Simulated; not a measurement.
**Geometry relaxation of BHCl2F2**

- system: BHCl2F2
- method: RKS r2SCAN/6-31G*

The input holds or restrains some coordinates. It belongs to a series of runs on one base structure; here: pulled along the bonds that form and break, towards end B.

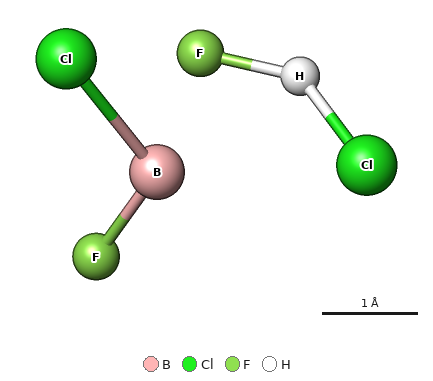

The structure as given in the input (ball-and-stick view, seen at a tilt). Bond lengths as drawn: B–Cl 1.86 Å, B–F 1.32 Å, Cl–H 1.36 Å and F–H 1.09 Å.

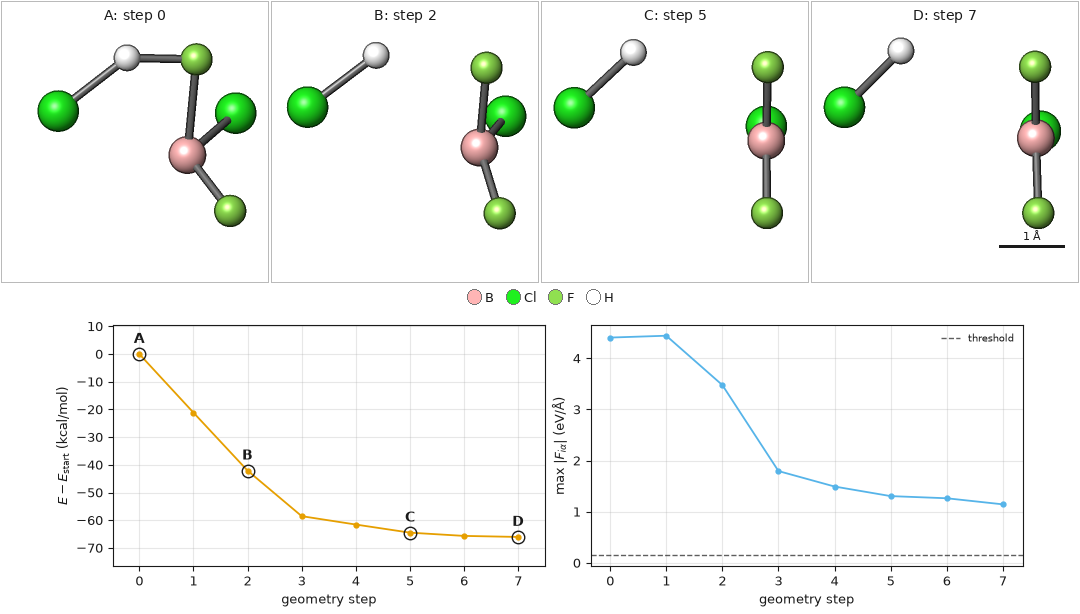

Frames of the restrained relaxation (ball-and-stick view, seen at an oblique angle) above the curves, on which the letters mark them (the first geometry is step 0 here and step 1 in the log).

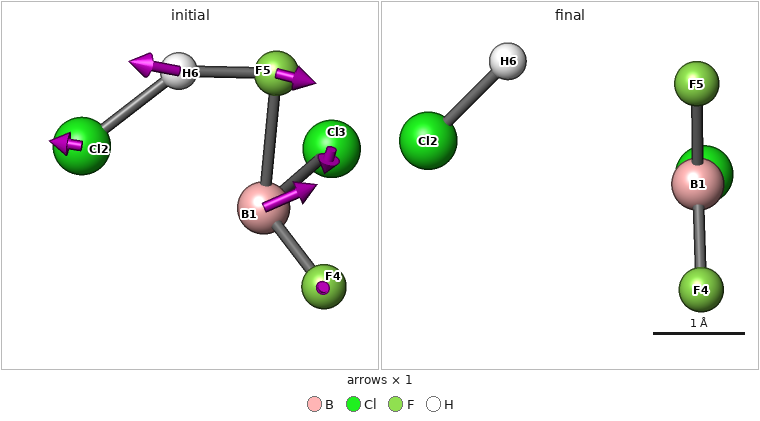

Before (left) and after (right) the restrained relaxation, at one scale (ball-and-stick view, seen at an oblique angle). The pink arrows give the displacements, at true length. The energy falls by 66.0 kcal/mol in 7 geometry steps. Largest force component: 4.4 eV/Å at the start, 1.1 eV/Å at the end. The atom that moves furthest after the best rigid fit is B1 (0.65 Å). By element the largest moves are B 0.65 Å, H 0.62 Å, F 0.47 Å, Cl 0.38 Å. Distances before and after: F5–H6 1.094 → 2.124 Å, B1–F5 1.620 → 1.325 Å, B1–Cl3 1.860 → 1.745 Å, Cl2–H6 1.365 → 1.331 Å. Among the angles that change: Cl3–B1–F5 88.6° → 119.8°, F4–B1–F5 109.9° → 119.0°. (Atoms are counted from 1 in the order of the input.)

These pictures come from the run below.

### The input
```yaml
crystal:
  periodic: [false, false, false]
  atoms:
    - { symbol: B, position_ang: [0.0, 0.0, 0.0] }
    - { symbol: Cl, position_ang: [0.0, 0.0, 2.21] }
    - { symbol: Cl, position_ang: [1.6108, 0.0, -0.93] }
    - { symbol: F, position_ang: [-1.1431, 0.0, -0.66] }
    - { symbol: F, position_ang: [0.3407, -1.4991, 0.5108] }
    - { symbol: H, position_ang: [0.2647, -1.1647, 1.5499] }
basis:
  gaussian: { orbitals: "6-31G*" }
hamiltonian:
  xc: r2scan
relax:
  f_tol: 0.15
  max_steps: 25
  restrain:
    - { distance: [0, 4], at: 1.32, k: 30.0 }
    - { distance: [5, 1], at: 1.37, k: 30.0 }
    - { distance: [0, 1], at: 3.06, k: 30.0 }
    - { distance: [5, 4], at: 2.12, k: 30.0 }
```

Launch command:
```bash
dft run input.yaml --threads 2 --pin off --max-ram 3072MiB --backend cpu --events-out ev --progress --plain --runs-dir out
```

### What the program printed
```
The last accepted step is kept in [file] (removed where the run ends without a failure and the disk answers)
Engine: dft, aarch64-unknown-linux-gnu
Functional definition: r2SCAN
  parameter k0 = 0.174
  parameter k1 = 0.065
  parameter a1 = 4.9479
  exchange = r2scan_x(k0 = k0, k1 = k1, a1 = a1)
  correlation = r2scan_c
895 factors; their error is unknown
mean field evaluation 1: about -31165.8195 eV, gradient 3.4e1 eV
mean field evaluation 2: about -31162.1704 eV, gradient 5.9e1 eV
mean field evaluation 4: about -31167.6866 eV, gradient 1.4e0 eV
mean field evaluation 8: about -31167.6475 eV, gradient 4.3e-2 eV
mean field evaluation 16: about -31167.6475 eV, gradient 2.9e-6 eV
mean field -31167.64750628 eV, -1145.3899196655 hartree, gradient 7.1e-6 eV, S^2 0.000000; 0 other end points of the search recorded, 0 dependent functions left out
the calculation of the forces begins
reference -31167.64751231 eV, -1145.3899198873 hartree; 29, 29 occupied and 56, 56 virtual orbitals, 895 factors
relax step   1: F+E_penalty+E_count = -31167.64750628 eV  Δ(F+E_penalty+E_count) = +0.000e0 eV  max|allowed force component| = 4.406e0 eV/Å  E_restraint = 27.97084934 eV  max|allowed force component, restraints' pulls added| = 3.455e1 eV/Å  Δτ_max = 0.0000 Å  (28 SCF iters, accepted)
  distance B 0 - F 4 = 1.6200 Å
  distance H 5 - Cl 1 = 1.3647 Å
  distance B 0 - Cl 1 = 2.2100 Å
  distance H 5 - F 4 = 1.0942 Å
these checks for a lower state are left out or cut short: starts, cluster_reference, orbital_swaps, neighbouring_geometries, increment
895 factors; their error is unknown
mean field -31168.56446878 eV, -1145.4236174161 hartree, gradient 1.4e-5 eV, S^2 0.000000; 0 other end points of the search recorded, 0 dependent functions left out
the calculation of the forces begins
reference -31168.56447505 eV, -1145.4236176462 hartree; 29, 29 occupied and 56, 56 virtual orbitals, 895 factors
relax step   2: F+E_penalty+E_count = -31168.56446878 eV  Δ(F+E_penalty+E_count) = -9.170e-1 eV  max|allowed force component| = 4.442e0 eV/Å  E_restraint = 12.59848635 eV  max|allowed force component, restraints' pulls added| = 2.284e1 eV/Å  Δτ_max = 0.1964 Å  (36 SCF iters, accepted)
  distance B 0 - F 4 = 1.5280 Å
  distance H 5 - Cl 1 = 1.3898 Å
  distance B 0 - Cl 1 = 2.5458 Å
  distance H 5 - F 4 = 1.3907 Å
these checks for a lower state are left out or cut short: starts, cluster_reference, orbital_swaps, neighbouring_geometries, increment
895 factors; their error is unknown
mean field evaluation 32: about -31169.4728 eV, gradient 2.1e-5 eV
mean field -31169.47283367 eV, -1145.4569992097 hartree, gradient 2.1e-5 eV, S^2 0.000000; 0 other end points of the search recorded, 0 dependent functions left out
the calculation of the forces begins
reference -31169.47284008 eV, -1145.4569994456 hartree; 29, 29 occupied and 56, 56 virtual orbitals, 895 factors
relax step   3: F+E_penalty+E_count = -31169.47283367 eV  Δ(F+E_penalty+E_count) = -9.084e-1 eV  max|allowed force component| = 3.477e0 eV/Å  E_restraint = 2.84424713 eV  max|allowed force component, restraints' pulls added| = 1.121e1 eV/Å  Δτ_max = 0.1940 Å  (35 SCF iters, accepted)
  distance B 0 - F 4 = 1.3841 Å
  distance H 5 - Cl 1 = 1.3456 Å
  distance B 0 - Cl 1 = 2.8392 Å
  distance H 5 - F 4 = 1.7510 Å
these checks for a lower state are left out or cut short: starts, cluster_reference, orbital_swaps, neighbouring_geometries, increment
895 factors; their error is unknown
mean field -31170.18547184 eV, -1145.4831881796 hartree, gradient 1.9e-5 eV, S^2 0.000000; 0 other end points of the search recorded, 0 dependent functions left out
the calculation of the forces begins
reference -31170.18547839 eV, -1145.4831884201 hartree; 29, 29 occupied and 56, 56 virtual orbitals, 895 factors
relax step   4: F+E_penalty+E_count = -31170.18547184 eV  Δ(F+E_penalty+E_count) = -7.126e-1 eV  max|allowed force component| = 1.796e0 eV/Å  E_restraint = 0.10341018 eV  max|allowed force component, restraints' pulls added| = 2.705e0 eV/Å  Δτ_max = 0.1947 Å  (35 SCF iters, accepted)
  distance B 0 - F 4 = 1.3031 Å
  distance H 5 - Cl 1 = 1.3219 Å
  distance B 0 - Cl 1 = 3.0555 Å
  distance H 5 - F 4 = 2.0546 Å
these checks for a lower state are left out or cut short: starts, cluster_reference, orbital_swaps, neighbouring_geometries, increment
895 factors; their error is unknown
mean field -31170.31684257 eV, -1145.4880159649 hartree, gradient 1.8e-5 eV, S^2 0.000000; 0 other end points of the search recorded, 0 dependent functions left out
the calculation of the forces begins
reference -31170.31684897 eV, -1145.4880161999 hartree; 29, 29 occupied and 56, 56 virtual orbitals, 895 factors
relax step   5: F+E_penalty+E_count = -31170.31684257 eV  Δ(F+E_penalty+E_count) = -1.314e-1 eV  max|allowed force component| = 1.494e0 eV/Å  E_restraint = 0.02607927 eV  max|allowed force component, restraints' pulls added| = 1.543e0 eV/Å  Δτ_max = 0.2000 Å  (35 SCF iters, accepted)
  distance B 0 - F 4 = 1.3147 Å
  distance H 5 - Cl 1 = 1.3507 Å
  distance B 0 - Cl 1 = 3.0687 Å
  distance H 5 - F 4 = 2.0845 Å
these checks for a lower state are left out or cut short: starts, cluster_reference, orbital_swaps, neighbouring_geometries, increment
895 factors; their error is unknown
mean field -31170.44375999 eV, -1145.4926800942 hartree, gradient 9.9e-6 eV, S^2 0.000000; 0 other end points of the search recorded, 0 dependent functions left out
the calculation of the forces begins
reference -31170.44376650 eV, -1145.4926803332 hartree; 29, 29 occupied and 56, 56 virtual orbitals, 895 factors
relax step   6: F+E_penalty+E_count = -31170.44375999 eV  Δ(F+E_penalty+E_count) = -1.269e-1 eV  max|allowed force component| = 1.306e0 eV/Å  E_restraint = 0.01863929 eV  max|allowed force component, restraints' pulls added| = 1.097e0 eV/Å  Δτ_max = 0.1059 Å  (29 SCF iters, accepted)
  distance B 0 - F 4 = 1.3340 Å
  distance H 5 - Cl 1 = 1.3397 Å
  distance B 0 - Cl 1 = 3.0711 Å
  distance H 5 - F 4 = 2.1228 Å
these checks for a lower state are left out or cut short: starts, cluster_reference, orbital_swaps, neighbouring_geometries, increment
895 factors; their error is unknown
mean field evaluation 64: about -31170.4945 eV, gradient 1.8e-5 eV
mean field -31170.49453857 eV, -1145.4945461724 hartree, gradient 1.8e-5 eV, S^2 0.000000; 0 other end points of the search recorded, 0 dependent functions left out
the calculation of the forces begins
reference -31170.49454516 eV, -1145.4945464146 hartree; 29, 29 occupied and 56, 56 virtual orbitals, 895 factors
relax step   7: F+E_penalty+E_count = -31170.49453857 eV  Δ(F+E_penalty+E_count) = -5.078e-2 eV  max|allowed force component| = 1.264e0 eV/Å  E_restraint = 0.02120621 eV  max|allowed force component, restraints' pulls added| = 2.289e-1 eV/Å  Δτ_max = 0.1647 Å  (34 SCF iters, accepted)
  distance B 0 - F 4 = 1.3232 Å
  distance H 5 - Cl 1 = 1.3328 Å
  distance B 0 - Cl 1 = 3.0604 Å
  distance H 5 - F 4 = 2.1246 Å
these checks for a lower state are left out or cut short: starts, cluster_reference, orbital_swaps, neighbouring_geometries, increment
895 factors; their error is unknown
mean field -31170.51100227 eV, -1145.4951512021 hartree, gradient 8.5e-6 eV, S^2 0.000000; 0 other end points of the search recorded, 0 dependent functions left out
the calculation of the forces begins
reference -31170.51100882 eV, -1145.4951514430 hartree; 29, 29 occupied and 56, 56 virtual orbitals, 895 factors
relax step   8: F+E_penalty+E_count = -31170.51100227 eV  Δ(F+E_penalty+E_count) = -1.646e-2 eV  max|allowed force component| = 1.145e0 eV/Å  E_restraint = 0.02384317 eV  max|allowed force component, restraints' pulls added| = 4.279e-2 eV/Å  Δτ_max = 0.1036 Å  (29 SCF iters, accepted)
  distance B 0 - F 4 = 1.3252 Å
  distance H 5 - Cl 1 = 1.3309 Å
  distance B 0 - Cl 1 = 3.0638 Å
  distance H 5 - F 4 = 2.1242 Å
895 factors; their error is unknown
mean field -31170.51100227 eV, -1145.4951512021 hartree, gradient 1.0e-5 eV, S^2 0.000000; 1 other end points of the search recorded, 0 dependent functions left out
the calculation of the forces begins
reference -31170.51100882 eV, -1145.4951514430 hartree; 29, 29 occupied and 56, 56 virtual orbitals, 895 factors
Total energy: -31170.51100882 eV, -1145.4951514430 hartree
Atom 0 at     0.115406    -0.441229    -0.460312 Å, force    -0.042772     0.164733    -0.189954 eV/Å
Atom 1 at     0.100733     0.122419     2.551180 Å, force     0.050179    -1.091176    -0.236200 eV/Å
Atom 2 at     1.589540     0.333073    -0.981937 Å, force     0.016396     0.013772    -0.009143 eV/Å
Atom 3 at    -1.056601     0.114352    -0.675778 Å, force     0.031394    -0.018072     0.013347 eV/Å
Atom 4 at     0.164309    -1.645245     0.091264 Å, force    -0.000723    -0.214303    -0.038611 eV/Å
Atom 5 at     0.159712    -1.147169     2.156283 Å, force    -0.054474     1.145046     0.460561 eV/Å
Dipole moment:    -0.014284    -0.285441    -0.052146 e Å
```

### Trajectory as extended XYZ (Å, eV, eV/Å), 8 frames, from step=1 to step=8
```
6
Properties=species:S:1:pos:R:3:forces:R:3 step=1 energy=-31167.64751
B     0.0000    0.0000    0.0000    2.0974  -3.4023  -0.7518
Cl    0.0000    0.0000    2.2100   -0.9468   4.4060   1.6217
Cl    1.6108    0.0000   -0.9300   -0.9806   1.9262   0.4146
F    -1.1431    0.0000   -0.6600    0.3570   0.8930   1.0134
F     0.3407   -1.4991    0.5108   -0.9093  -2.0005  -2.4929
H     0.2647   -1.1647    1.5499    0.3822  -1.8224   0.1950
6
Properties=species:S:1:pos:R:3:forces:R:3 step=2 energy=-31168.56447
B     0.0318   -0.0939   -0.1386    2.0007  -4.4419  -0.9471
Cl   -0.0056    0.0313    2.4038    0.0232   0.1959  -0.3275
Cl    1.6264    0.0290   -0.9519   -0.4367   2.1267  -0.0581
F    -1.1573    0.0118   -0.6703    0.1806   1.0475   0.6802
F     0.3216   -1.5120    0.3510   -1.6300   0.6640   0.1744
H     0.2561   -1.1300    1.6867   -0.1377   0.4078   0.4780
6
Properties=species:S:1:pos:R:3:forces:R:3 step=3 energy=-31169.47283
B     0.0671   -0.2187   -0.2829    0.6418  -3.4771  -1.1198
Cl   -0.0104    0.0485    2.5426    0.2404  -0.8165  -0.5047
Cl    1.6351    0.0697   -0.9635    0.6212   2.3763  -0.6886
F    -1.1605    0.0324   -0.6653    0.3303   1.1059   0.4079
F     0.2867   -1.5063    0.1747   -1.5750  -0.1497   1.0841
H     0.2551   -1.0893    1.8751   -0.2587   0.9611   0.8212
6
Properties=species:S:1:pos:R:3:forces:R:3 step=4 energy=-31170.18547
B     0.0839   -0.3511   -0.4247   -0.2797  -0.0990  -1.0143
Cl   -0.0205    0.0835    2.5979    0.2352  -0.7790  -0.3116
Cl    1.6584    0.1600   -0.9747   -0.0412   1.3887  -0.4017
F    -1.1510    0.0840   -0.6453    1.0534   0.4657   0.0698
F     0.2258   -1.5511    0.0631   -0.7410  -1.7957   1.1344
H     0.2765   -1.0890    2.0644   -0.2266   0.8192   0.5234
6
Properties=species:S:1:pos:R:3:forces:R:3 step=5 energy=-31170.31684
B     0.0565   -0.4011   -0.4524    0.0889  -0.1157  -0.4236
Cl    0.1665    0.1462    2.5651   -0.0137  -1.4817  -0.5039
Cl    1.6287    0.2614   -0.8073   -0.1359   0.9292  -0.3826
F    -1.1544    0.0507   -0.7277    0.7142   0.3013   0.0408
F     0.1764   -1.6139    0.0406   -0.6408  -1.1266   0.5448
H     0.1993   -1.1071    2.0624   -0.0127   1.4935   0.7246
6
Properties=species:S:1:pos:R:3:forces:R:3 step=6 energy=-31170.44376
B     0.0845   -0.4220   -0.4748    0.7108  -0.7731   0.3664
Cl    0.1100    0.1450    2.5434    0.0517  -1.2796  -0.3361
Cl    1.6156    0.2891   -0.8933   -0.0606   0.5208  -0.3066
F    -1.0991    0.0884   -0.6456   -0.2739   0.4471  -0.2558
F     0.1831   -1.6456    0.0473   -0.3649  -0.2215  -0.0114
H     0.1789   -1.1187    2.1036   -0.0631   1.3063   0.5436
6
Properties=species:S:1:pos:R:3:forces:R:3 step=7 energy=-31170.49454
B     0.1129   -0.4193   -0.4723   -0.0511   0.2200  -0.2844
Cl    0.1172    0.0916    2.5451    0.0301  -1.1194  -0.0893
Cl    1.5854    0.3423   -1.0267    0.0010  -0.0347   0.0540
F    -1.0565    0.1126   -0.7586    0.0373  -0.0472   0.0839
F     0.1574   -1.5854    0.1514    0.0198  -0.2828  -0.1448
H     0.1568   -1.2056    2.2418   -0.0371   1.2641   0.3806
6
Properties=species:S:1:pos:R:3:forces:R:3 step=8 energy=-31170.51100
B     0.1154   -0.4412   -0.4603   -0.0428   0.1647  -0.1900
Cl    0.1007    0.1224    2.5512    0.0502  -1.0912  -0.2362
Cl    1.5895    0.3331   -0.9819    0.0164   0.0138  -0.0091
F    -1.0566    0.1144   -0.6758    0.0314  -0.0181   0.0133
F     0.1643   -1.6452    0.0913   -0.0007  -0.2143  -0.0386
H     0.1597   -1.1472    2.1563   -0.0545   1.1450   0.4606
```

### Results in brief

```json
{"quantity": "outcome", "value": "converged under the restraints of the input"}
{"quantity": "total energy", "value": "−31170.5110 eV"}
{"quantity": "mean-field energy", "value": "−31170.5110 eV"}
{"quantity": "largest force (length of the vector) at the end, held atoms and coordinates included", "value": "1.235 eV/Å"}
{"quantity": "hardware", "value": "2 threads of Arm Neoverse V1, 24 GiB of memory available, shared host"}
{"quantity": "wall time", "value": "24 s (CPU time 46 s)"}
{"quantity": "peak memory", "value": "0.17 GiB"}
```
